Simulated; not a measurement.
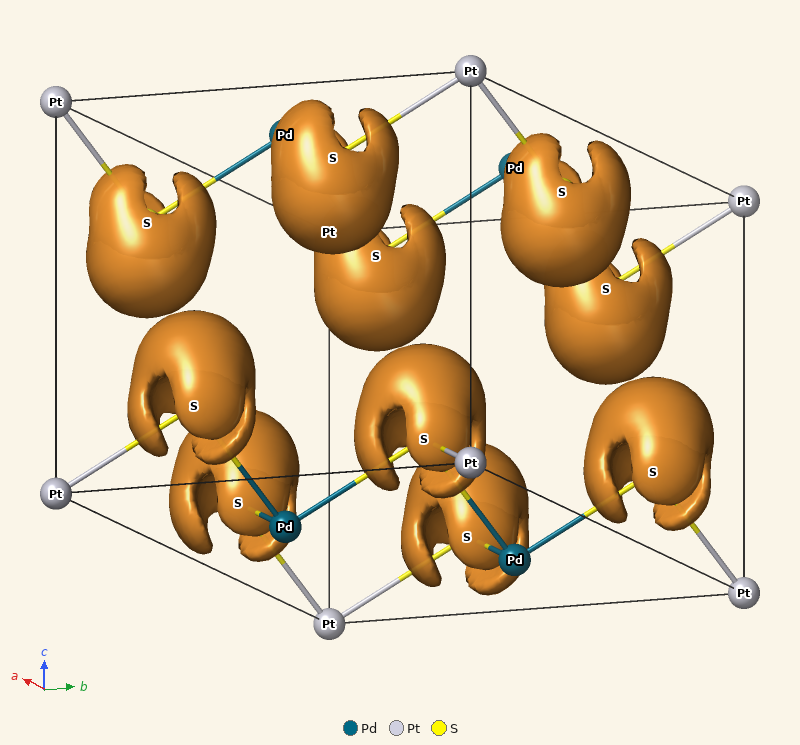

Figure 1: Pd2PtS6. Isosurface of the electron localisation function at 0.8 (orange), seen at an oblique angle. Only the valence region is drawn (cores and ρ < 0.01 e/Å³ removed). Sticks mark near contacts.

Space group P-31m; a structure generated by program, which may or may not match a known phase.

Method: DFT PBE, scalar-relativistic, plane waves, PAW.

Core electrons are frozen (PAW), and the valence fields are smoothed inside the atomic spheres.

Where are the electrons localised?

Answer. At this value the surface marks out six regions wrapped around S (the valence shell of each), counted in one cell of 9 atoms. Regions shared between cells count once.

Values along some short contacts:
Pt–S (2.40 Å): the ELF peaks at about 0.85 in the valence shell of S, 0.8 Å from its nucleus, and is about 0.45 at the midpoint. Pd–S (2.40 Å): the ELF peaks at about 0.90 in the valence shell of S, 0.8 Å from its nucleus, and is about 0.45 at the midpoint.

What Bader charges does the calculation give?

Answer. Electrons move from Pd and Pt towards S. Bader charges: Pd +0.53, Pt +0.48 and S −0.26 e.

The PBE single point behind this (9 atoms in its input) took 60 s of wall time on 4 threads of Arm Neoverse V1, with a peak memory of 1.3 GiB. The command was `dft run input.yaml --threads 4 --pin off --max-ram 8192MiB --backend cpu --events-out ev --progress --plain --runs-dir out`. The host was shared, and the program was a development build.
